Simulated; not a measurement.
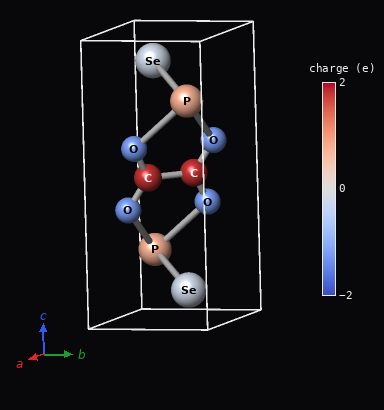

The crystal in a ball-and-stick representation, seen slightly off an axis. The simulation cell is drawn as a box. The atoms of this PCSeO2 cell are coloured by their Bader charge.

The numbers come from DFT, PAW plane waves, PBE, using plane waves up to 420 eV, a 7×7×3 mesh of k-points, Fermi-Dirac smearing of 0.1 eV, no spin polarisation.

Question: Which element is the most positive, and which the most negative?

Answer: Most positive: C; most negative: O. Charges: about P +0.7 e; C +1.8 e; Se -0.2 e; O -1.2 e.

Where the cell comes from: a generated cell, made by putting these elements into a known structure type (the compound may or may not exist in this form). No relaxation was applied. An electronic-structure calculation with the program was run on it.

At this level of theory the cell isn't at rest (compressed, at 9 GPa and force components up to 4.7 eV/Å), so its distances can differ from those at equilibrium, the more so the softer the solid.

Time and hardware: the run behind this (10 atoms in its input) needed 94 s of wall time on one thread (processor not recorded). The program was a development build.
